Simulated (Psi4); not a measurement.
# S2F2: excited-state calculation

System: S2F2 (Thio-thionyl fluoride), SMILES FS(F)=S.
Method: TDA (wB97X)/def2-TZVPD, RKS (Psi4 1.11).

The geometry comes from this level: GFN2-xTB.

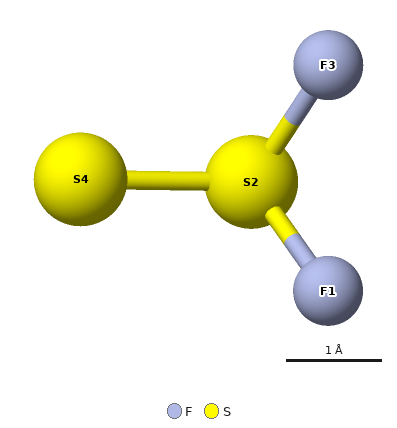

The input geometry (ball-and-stick view, seen on its broad side; atoms are numbered from 1 in the order of the input). Bond lengths as drawn: F–S 1.68 Å and S–S 1.87 Å.

### Input (job.py)
```python
import psi4

psi4.set_memory(1600000000)
psi4.set_num_threads(1)
psi4.core.set_output_file('psi4.out', False)

geom = psi4.geometry("""
0 1
F      0.766610     0.341640     1.237090
S     -0.514710    -0.073220     0.231030
F      0.333030    -1.428520    -0.291570
S     -0.584940     1.160090    -1.176550
symmetry c1
""")

options = {'basis': 'def2-TZVPD', 'puream': True, 'scf_type': 'df', 'dft_radial_points': 99, 'dft_spherical_points': 590, 'df_basis_scf': 'def2-universal-jkfit', 'save_jk': True}
psi4.set_options(options)

from psi4.driver.procrouting.response.scf_response import tdscf_excitations
energy_value, wavefunction = psi4.energy("wb97x", molecule=geom, return_wfn=True)
states = tdscf_excitations(wavefunction, states=4, tda=True)
for k, s in enumerate(states, 1):
    print(f"root {k}: {s['EXCITATION ENERGY'] * 27.211386:.4f} eV  f = {s['OSCILLATOR STRENGTH (LEN)']:.4f}  {s['SYMMETRY']}")
print('E =', round(energy_value, 9))
for k, v in sorted(psi4.core.scalar_variables().items()):
    print(f'{k:45s} {v:18.10f}')
```

Machine: 1 thread of AMD EPYC (Zen 5), 16 GiB of memory available, shared host.

Command:
```bash
python job.py
```

### The program's output
```
=> Loading Basis Set <=

    Name: DEF2-TZVPD
    Role: ORBITAL
    Keyword: BASIS

         ---------------------------------------------------------
                                   SCF
                              RKS Reference
                        1 Threads,   1525 MiB Core
         ---------------------------------------------------------

  ==> Geometry <==

    Molecular point group: c1
    Full point group: C1

    Geometry (in Angstrom), charge = 0, multiplicity = 1:

       Center              X                  Y                   Z               Mass
    ------------   -----------------  -----------------  -----------------  -----------------
         F            0.906560473275     0.203319719963     1.357423023558    18.998403162730
         S           -0.374759526725    -0.211540280037     0.351363023558    31.972071174400
         F            0.472980473275    -1.566840280037    -0.171236976442    18.998403162730
         S           -0.444989526725     1.021769719963    -1.056216976442    31.972071174400

  Running in c1 symmetry.

  Rotational constants: A =      0.25490  B =      0.12547  C =      0.09594 [cm^-1]
  Rotational constants: A =   7641.56149  B =   3761.62988  C =   2876.15557 [MHz]
  Nuclear repulsion =  233.814951638961475

  Charge       = 0
  Multiplicity = 1
  Electrons    = 50
  Nalpha       = 25
  Nbeta        = 25

  ==> Algorithm <==

  SCF Algorithm Type is DF.
  DIIS enabled.
  MOM disabled.
  Fractional occupation disabled.
  Guess Type is SAD.
  Energy threshold   = 1.00e-06
  Density threshold  = 1.00e-06
  Integral threshold = 1.00e-12

  ==> Primary Basis <==

  Basis Set: DEF2-TZVPD
    Blend: DEF2-TZVPD
    Number of shells: 60
    Number of basis functions: 172
    Number of Cartesian functions: 196
    Spherical Harmonics?: true
    Max angular momentum: 3

  ==> DFT Potential <==

   => LibXC <=

    Version 7.1.2

   => Composite Functional: WB97X <=

    wB97X Hyb-GGA Exchange-Correlation Functional

    Deriv               =              1
    GGA                 =           TRUE
    Meta                =          FALSE

    Exchange Hybrid     =           TRUE
    MP2 Hybrid          =          FALSE

   => Exchange-Correlation Functionals <=

    1.0000   wB97X range-separated functional

   => Exact (HF) Exchange <=

    0.8423            HF,LR [omega = 0.3000]
    0.1577               HF

   => LibXC Density Thresholds  <==

    XC_HYB_GGA_XC_WB97X:  1.00E-14

   => Molecular Quadrature <=

    Radial Scheme          =       TREUTLER
    Pruning Scheme         =           NONE
    Nuclear Scheme         =       TREUTLER

    Blocking Scheme        =         OCTREE
    BS radius alpha        =              1
    Pruning alpha          =              1
    Radial Points          =             99
    Spherical Points       =            590
    Total Points           =         227960
    Total Blocks           =           1739
    Max Points             =            256
    Max Functions          =            167
    Weights Tolerance      =       1.00E-15

   => Loading Basis Set <=

    Name: DEF2-UNIVERSAL-JKFIT
    Role: JKFIT
    Keyword: DF_BASIS_SCF

  ==> Integral Setup <==

  DFHelper Memory: AOs need 0.272 GiB; user supplied 0.272 GiB.
  SCF_SUBTYPE=INCORE selected. In-core MEM_DF algorithm will be used.
  Using in-core AOs.

  ==> MemDFJK: Density-Fitted J/K Matrices <==

    J tasked:                   Yes
    K tasked:                   Yes
    wK tasked:                  Yes
    Omega:                3.000E-01
    Memory [MiB]:               278
    Algorithm:                 Core
    Schwarz Cutoff:           1E-12
    Mask sparsity (%):       2.3797
    Fitting Condition:        1E-10

   => Auxiliary Basis Set <=

  Basis Set: DEF2-UNIVERSAL-JKFIT
    Blend: DEF2-UNIVERSAL-JKFIT
    Number of shells: 126
    Number of basis functions: 410
    Number of Cartesian functions: 496
    Spherical Harmonics?: true
    Max angular momentum: 4

  Cached 50.0% of DFT collocation blocks in 0.438 [GiB].

  Minimum eigenvalue in the overlap matrix is 4.6695096172E-04.
  Reciprocal condition number of the overlap matrix is 6.4298669351E-05.
    Using symmetric orthogonalization.

  ==> Pre-Iterations <==

  SCF Guess: Superposition of Atomic Densities via on-the-fly atomic UHF (no occupation information).

   -------------------------
    Irrep   Nso     Nmo
   -------------------------
     A        172     172
   -------------------------
    Total     172     172
   -------------------------

  ==> Iterations <==

                           Total Energy        Delta E     RMS |[F,P]|

   @DF-RKS iter SAD:  -995.76648668215876   -9.95766e+02   0.00000e+00
   @DF-RKS iter   1:  -995.97148230599430   -2.04996e-01   3.76177e-03 DIIS/ADIIS
   @DF-RKS iter   2:  -995.93020438371786    4.12779e-02   4.24721e-03 DIIS/ADIIS
   @DF-RKS iter   3:  -996.10158367097847   -1.71379e-01   4.79972e-04 DIIS/ADIIS
   @DF-RKS iter   4:  -996.10316265076619   -1.57898e-03   1.14813e-04 DIIS/ADIIS
   @DF-RKS iter   5:  -996.10329170546026   -1.29055e-04   6.45527e-05 DIIS
   @DF-RKS iter   6:  -996.10335884342908   -6.71380e-05   8.63932e-06 DIIS
   @DF-RKS iter   7:  -996.10336192940861   -3.08598e-06   3.11942e-06 DIIS
   @DF-RKS iter   8:  -996.10336262319618   -6.93788e-07   1.24414e-06 DIIS
   @DF-RKS iter   9:  -996.10336277909562   -1.55899e-07   5.21632e-07 DIIS
  Energy and wave function converged.

  ==> Post-Iterations <==

   Electrons on quadrature grid:
      Ntotal   =   49.9999995107 ; deviation = -4.893e-07

    Orbital Energies [Eh]
    ---------------------

    Doubly Occupied:

       1A    -89.071320     2A    -88.880464     3A    -24.778349
       4A    -24.778056     5A     -8.235190     6A     -8.069028
       7A     -6.198175     8A     -6.196908     9A     -6.187979
      10A     -6.031217    11A     -6.025685    12A     -6.022814
      13A     -1.372952    14A     -1.329184    15A     -1.003613
      16A     -0.801852    17A     -0.673726    18A     -0.643358
      19A     -0.618385    20A     -0.571604    21A     -0.565560
      22A     -0.542520    23A     -0.478336    24A     -0.420491
      25A     -0.395544

    Virtual:

      26A     -0.028134    27A      0.016831    28A      0.049025
      29A      0.067587    30A      0.081883    31A      0.085721
      32A      0.088540    33A      0.104957    34A      0.106107
      35A      0.109805    36A      0.151762    37A      0.172131
      38A      0.199009    39A      0.214317    40A      0.215547
      41A      0.221753    42A      0.227900    43A      0.237071
      44A      0.242077    45A      0.252726    46A      0.259060
      47A      0.289395    48A      0.304067    49A      0.311142
      50A      0.320683    51A      0.348295    52A      0.349420
      53A      0.354635    54A      0.391632    55A      0.455911
      56A      0.475372    57A      0.477832    58A      0.503346
      59A      0.517922    60A      0.520095    61A      0.549197
      62A      0.561933    63A      0.578427    64A      0.592106
      65A      0.595949    66A      0.608095    67A      0.646370
      68A      0.669579    69A      0.727806    70A      0.728831
      71A      0.732965    72A      0.744760    73A      0.750451
      74A      0.757199    75A      0.773084    76A      0.787659
      77A      0.792970    78A      0.804358    79A      0.880065
      80A      0.884440    81A      0.948548    82A      0.984119
      83A      1.018153    84A      1.107635    85A      1.124086
      86A      1.173707    87A      1.220435    88A      1.223430
      89A      1.318196    90A      1.397369    91A      1.528675
      92A      1.538388    93A      1.575073    94A      1.629628
      95A      1.633822    96A      1.688776    97A      1.692493
      98A      1.693465    99A      1.705674   100A      1.741563
     101A      1.751438   102A      1.757777   103A      1.781283
     104A      1.794270   105A      1.829372   106A      1.877564
     107A      1.894926   108A      1.928695   109A      1.949431
     110A      1.991384   111A      1.999282   112A      2.041799
     113A      2.049305   114A      2.140818   115A      2.306679
     116A      2.339458   117A      2.354476   118A      2.373431
     119A      2.394864   120A      2.413076   121A      2.529847
     122A      2.551097   123A      2.662162   124A      2.673588
     125A      2.698616   126A      2.736909   127A      2.805878
     128A      3.043490   129A      3.185419   130A      3.209725
     131A      3.500319   132A      3.576225   133A      3.605557
     134A      3.615042   135A      3.989514   136A      4.072683
     137A      4.273542   138A      4.469110   139A      6.927139
     140A      6.943086   141A      6.945670   142A      6.946355
     143A      6.947885   144A      6.955891   145A      6.963559
     146A      6.972677   147A      7.022172   148A      7.060800
     149A      7.067684   150A      7.073655   151A      7.127293
     152A      7.135144   153A      8.521771   154A      8.524185
     155A      8.527382   156A      8.546828   157A      8.560835
     158A      8.639618   159A      8.640712   160A      8.752258
     161A      8.925222   162A      9.011637   163A      9.032205
     164A      9.085076   165A      9.092350   166A      9.325922
     167A      9.361053   168A      9.454466   169A     18.736164
     170A     19.474664   171A     56.995504   172A     57.090570

    Final Occupation by Irrep:
              A
    DOCC [    25 ]
    NA   [    25 ]
    NB   [    25 ]

  @DF-RKS Final Energy:  -996.10336277909562

   => Energetics <=

    Nuclear Repulsion Energy =            233.8149516389614746
    One-Electron Energy =               -1843.0914007350220345
    Two-Electron Energy =                 667.5803099072207942
    DFT Exchange-Correlation Energy =     -54.4072235902558035
    Empirical Dispersion Energy =           0.0000000000000000
    VV10 Nonlocal Energy =                  0.0000000000000000
    Total Energy =                       -996.1033627790956189

Computation Completed

Properties will be evaluated at   0.000000,   0.000000,   0.000000 [a0]

Properties computed using the SCF density matrix

 Multipole Moments:

 ------------------------------------------------------------------------------------
     Multipole            Electronic (a.u.)      Nuclear  (a.u.)        Total (a.u.)
 ------------------------------------------------------------------------------------

 L = 1.  Multiply by 2.5417464519 to convert [e a0] to [Debye]
 Dipole X            :          0.7551570           -1.3230281           -0.5678711
 Dipole Y            :         -1.1413334            1.3076640            0.1663306
 Dipole Z            :          1.1081976           -1.1375940           -0.0293964
 Magnitude           :                                                    0.5924589

 ------------------------------------------------------------------------------------

	total time  =          9 seconds =       0.15 minutes

******************************************************************************************
**********                               WARNING                                **********
**********       The names of excited state variables changed between 1.5       **********
**********     and 1.6. For a quick solution, remove the symmetry specifier     **********
**********   from the variable name. For full details, see 'Notes on Psivars'   **********
**********                        in the documentation.                         **********
******************************************************************************************

         ---------------------------------------------------------
                         TDSCF excitation energies
         ---------------------------------------------------------

  ==> Options <==

     Residual threshold  : 1.0000e-04
     Initial guess       : denominators
     Reference           : RHF
     Solver type         : TDA (Davidson)

  ==> Requested Excitations <==

      4 singlet states with A symmetry

  ==> Seeking the lowest 4 singlet states with A symmetry

                         Generalized Davidson Solver

  ==> Options <==

    Max number of iterations        = 60
    Eigenvector tolerance           = 1.0000e-04
    Max number of expansion vectors = 800

  => Iterations <=
                           Max[D[value]]     Max[|R|]   # vectors
  DavidsonSolver iter   1:   2.39021e-01  1.18144e-01     16
  DavidsonSolver iter   2:   1.21389e-02  3.64906e-02     20
  DavidsonSolver iter   3:   1.07344e-03  1.00683e-02     24
  DavidsonSolver iter   4:   1.00114e-04  4.68855e-03     28
  DavidsonSolver iter   5:   1.79168e-05  1.78266e-03     32
  DavidsonSolver iter   6:   2.15545e-06  6.24534e-04     36
  DavidsonSolver iter   7:   1.86874e-07  1.81922e-04     39
  DavidsonSolver iter   8:   1.82474e-08  7.09842e-05     42      Converged

******************************************************************************************
**********                               WARNING                                **********
**********  Length-gauge rotatory strengths are **NOT** gauge-origin invariant  **********
******************************************************************************************

                                    Excitation Energy         Total Energy        Oscillator Strength             Rotatory Strength
     #   Sym: GS->ES (Trans)        au              eV              au          au (length)    au (velocity)    au (length)    au (velocity)
    ---- -------------------- --------------- --------------- --------------- --------------- --------------- --------------- ---------------
     1        A->A (1 A)       0.14541         3.95674        -995.95796       0.0035          0.0018          0.0002         -0.0001
     2        A->A (1 A)       0.18410         5.00958        -995.91926       0.0049          0.0013          0.0000          0.0001
     3        A->A (1 A)       0.21522         5.85630        -995.88815       0.0009          0.0012         -0.0001          0.0000
     4        A->A (1 A)       0.22611         6.15269        -995.87726       0.0039          0.0008          0.0006          0.0006

Contributing excitations
Only contributions with abs(coeff) > 1.00e-01 will be printed:

Excited State    1 (1 A):   0.14541 au   313.35 nm f = 0.0035
  Sums of squares: Xssq =  1.000000e+00
     25a  ->  26a    -0.984004 (96.826%)

Excited State    2 (1 A):   0.18410 au   247.49 nm f = 0.0049
  Sums of squares: Xssq =  1.000000e+00
     24a  ->  26a     0.733438 (53.793%)
     25a  ->  27a    -0.662037 (43.829%)

Excited State    3 (1 A):   0.21522 au   211.71 nm f = 0.0009
  Sums of squares: Xssq =  1.000000e+00
     24a  ->  27a     0.978772 (95.799%)
     24a  ->  35a    -0.104403 ( 1.090%)

Excited State    4 (1 A):   0.22611 au   201.51 nm f = 0.0039
  Sums of squares: Xssq =  1.000000e+00
     23a  ->  26a    -0.978469 (95.740%)

******************************************************************************************
**********                               WARNING                                **********
**********       The names of excited state variables changed between 1.5       **********
**********     and 1.6. For a quick solution, remove the symmetry specifier     **********
**********   from the variable name. For full details, see 'Notes on Psivars'   **********
**********                        in the documentation.                         **********
******************************************************************************************
```

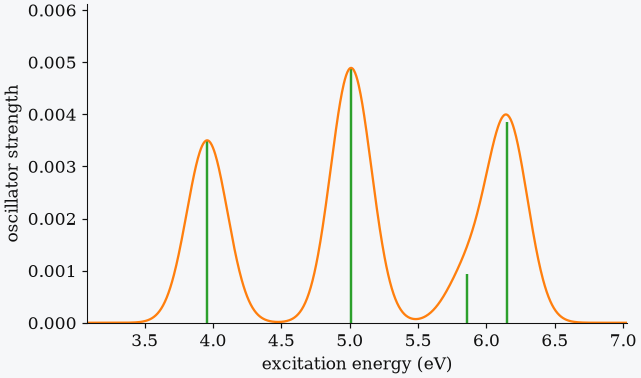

Computed excitations as sticks (degenerate states added up, dark ones marked on the axis), with a Gaussian envelope of 0.35 eV full width at half maximum, scaled to the tallest. Of the 4 states the lowest lies at 3.96 eV (f = 0.004); the strongest line is at 5.01 eV, or 247 nm (f = 0.005).

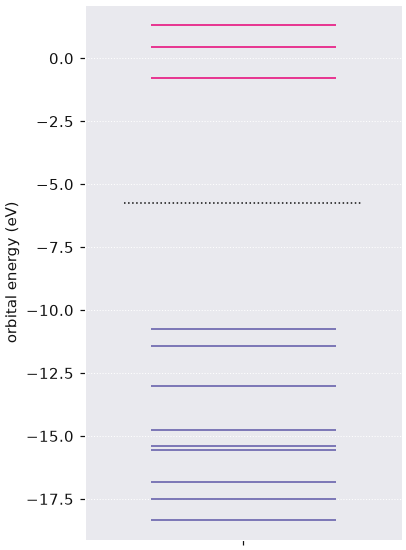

Orbital energies near the frontier; the dotted line parts filled from empty levels, and levels within 0.02 eV of each other stand side by side. Highest filled −10.76 eV, lowest empty −0.77 eV, 9.99 eV apart.

### Key numbers

```json
{"quantity": "outcome", "value": "converged"}
{"quantity": "total energy", "value": "−996.103363 hartree"}
{"quantity": "basis functions", "value": "172"}
{"quantity": "HOMO", "value": "−10.76 eV"}
{"quantity": "LUMO", "value": "−0.77 eV"}
{"quantity": "dipole moment", "value": "1.51 D"}
{"quantity": "lowest excitation", "value": "3.96 eV"}
{"quantity": "wall time", "value": "46 s"}
{"quantity": "peak memory", "value": "0.96 GiB"}
```
